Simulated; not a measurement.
# Band structure of 1T-PbCl₂ monolayer in an electric field

1T-PbCl₂ monolayer; a = 4.367 Å in the plane. A PBE calculation by the program (a plane-wave cutoff of 420 eV and 18 × 18 × 1 k-points). The field stands at right angles to the layer. Each panel has its zero at its own valence-band top.

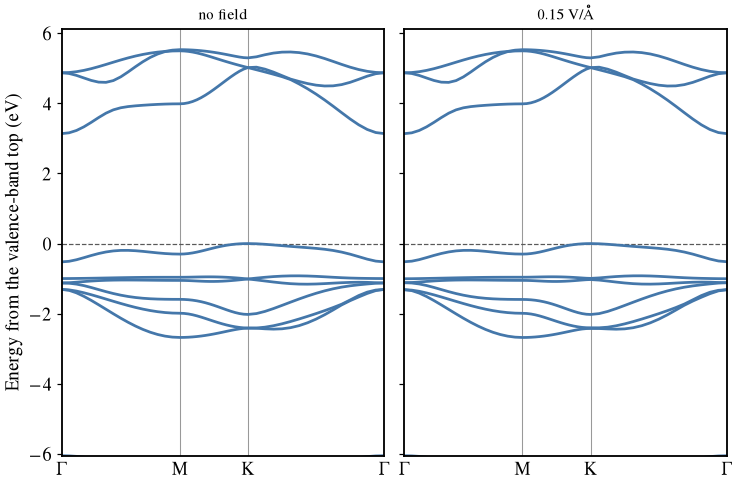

| field | gap on the path (eV) | smallest vertical gap (eV) | valence top | conduction bottom |
| --- | --- | --- | --- | --- |
| no field | 3.14 | 3.66 | K | Γ |
| 0.15 V/Å | 3.14 | 3.66 | K | Γ |

The gap on this path changes by less than 0.01 eV. Gaps from PBE tend to fall short of measured ones, often by a third or more. Spin–orbit coupling is left out.

Run times and hardware (PBE-D4, PbCl2, 3 atoms, k-mesh 18×18×1, cutoff 420 eV), all on 2 threads of Arm Neoverse V2, shared host:

| run | wall time |
| --- | --- |
| SCF, bands and DOS | 24 s |
| SCF and bands | 18 s |
